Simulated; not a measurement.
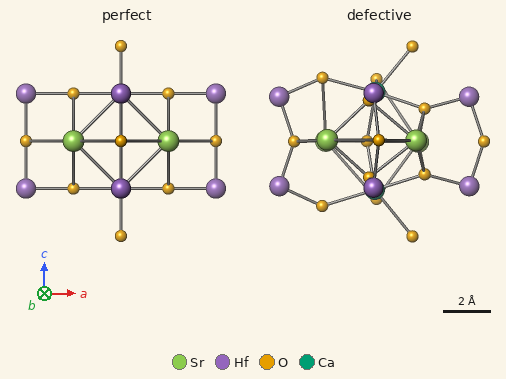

Left: perfect SrHfO₃. Right: the same region with a pair of point defects, after relaxing the atoms in a supercell of 40 sites. A ball-and-stick model of the atoms within 4.6 Å of one point, seen along the b axis.

Theory: DFT, PBEsol, PAW, plane waves. Settings: plane-wave cutoff 420 eV; k-point mesh 1 × 1 × 1; mesh shifted by (0.25, 0.25, 0.25); no spin polarisation. Fermi-Dirac smearing of 0.01 eV. The axes drawn are those of the host's conventional cell.

**What kind of defect was made?**

Two hafnium atoms are replaced by calcium, the two sites 4.1 Å apart.

The charge state of the cell is 0.

**How does the lattice respond?**

One site: in the host the Hf atom has 6 O at 2.05 Å; the Ca atom ends with 6 O at 2.19 to 2.59 Å. The other site: in the host the Hf atom has 6 O at 2.05 Å; the Ca atom ends with 6 O at 2.20 to 2.54 Å. Of the host's atoms, an oxygen atom moves furthest from its site, by 1.67 Å. The Ca atom itself moves about 0.07 Å from where it was put, the exact value depending on how a shift of the host is counted. The Ca atom itself moves about 0.11 Å from where it was put, the exact value depending on how a shift of the host is counted.

Limits of the set-up: the periodic images lie only 8.2 Å apart, so the values are limited by the cell's size.

The PBEsol relaxation behind this (40 atoms in its input) took 2.8 min of wall time on 7 threads of Arm Neoverse V2. The command was `dft run in.yaml --threads 7 --pin off --max-ram 13300MiB --runs-dir r --events-out ev --progress --plain`. The machine was shared, so the time is rough. The program was a development build.
